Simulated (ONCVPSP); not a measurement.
# Pseudopotential generation for Ne

- system: neon (Ne, Z = 10), core [He], reference valence 2s2 2p5 (an ion of charge +1), valence charge 8.
- method: ONCV potential, PBE, scalar-relativistic, made with ONCVPSP 4.0.1

Input file:
```
# ATOM AND REFERENCE CONFIGURATION
# atsym  z   nc   nv     iexc    psfile
  Ne 10.00    1    2        4      upf
#
#   n    l    f
    1    0    2.00
    2    0    2.00
    2    1    5.00
#
# PSEUDOPOTENTIAL AND OPTIMIZATION
# lmax
    1
#
#   l,   rc,      ep,       ncon, nbas, qcut
    0    0.45    0.00    4    8   15.10
    1    0.80    0.00    4    8   11.90
#
# LOCAL POTENTIAL
# lloc, lpopt,  rc(5),   dvloc0
    4    4    0.35    1.00
#
# VANDERBILT-KLEINMAN-BYLANDER PROJECTORs
# l, nproj, debl
    0    3    3.40
    1    2    0.90
#
# MODEL CORE CHARGE
# icmod, fcfact, rcfact
    0    0.00    0.00
#
# LOG DERIVATIVE ANALYSIS
# epsh1, epsh2, depsh
   -4.00    5.00    0.02
#
# OUTPUT GRID
# rlmax, drl
    6.00    0.01
#
# TEST CONFIGURATIONS
# ncnf
    4
# nvcnf
#   n    l    f
    2
    2    0    2.00
    2    1    6.00
#
    2
    2    0    2.00
    2    1    4.00
#
    2
    2    0    2.00
    2    1    3.00
#
    2
    2    0    2.00
    2    1    2.00
#
```

Run as:
```bash
oncvpsp.x < Ne.dat > Ne.out
```

Output (extracts):
```
ONCVPSP  (Optimized Norm-Conservinng Vanderbilt PSeudopotential)
scalar-relativistic version 4.0.1

#   n    l    f        energy (Ha)
    1    0    2.00    -3.1362181E+01
    2    0    2.00    -2.0451067E+00
    2    1    5.00    -1.1860978E+00

Reference configufation results
  iterations    17
  all-electron total energy (Ha)   -1.28187498D+02

Begin loop to  construct optimized pseudo wave functions
and semi-local pseudopoentials for all angular momenta

   Wellstate for l =  0  n =  4
     eigenvalue =   1.3549
     asymptotic potential =   1.8549
     half-point radius =  3.0463

   Wellstate for l =  0  n =  4
     eigenvalue =   4.7549
     asymptotic potential =   5.2549
     half-point radius =  1.6550

Calculating optimized projector #   1

 for l=   0

    Fraction of norm inside rc  0.104690
    Optimizing pswf for qcut=  15.09 a_B^-1,  ecut= 113.80 Ha
    Residual kinetic energy error=  1.42D+01 Ha
 ERROR pspot:  first pseudo wave function has node,          program will stop
 ERROR pspot: try changing psp parameters for this l
```

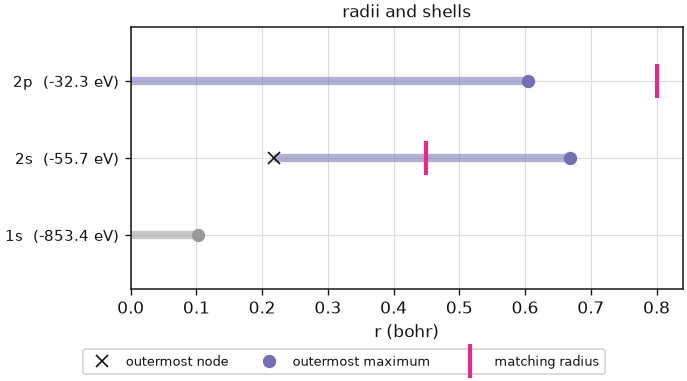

*Outer shells of the all-electron reference atom: each bar runs from the outermost node (or the nucleus) to the outermost maximum of u(r); the tick is the radius chosen for the pseudo-wave. Shells without a tick have no pseudo-wave of their own. Levels, nodes and maxima are from ld1.x, scalar-relativistic.*

- Radii against the shells: 2s: 0.45 bohr, between node and maximum; 2p: 0.80 bohr, outside the maximum.

Outcome:

| quantity | value |
| --- | --- |
| outcome | ended with an error |
| hardware | 1 CPU thread, shared host |

Diagnosis:

The generator stopped with the message “ERROR pspot: first pseudo wave function has node, program will stop”. In words: the optimised pseudo-wave of the first projector has a node, so the radial equation cannot be inverted for a potential. It was at work on the s channel when it stopped.

The ONCVPSP run behind this lasted 0.36 s of wall time on one thread (processor not recorded).
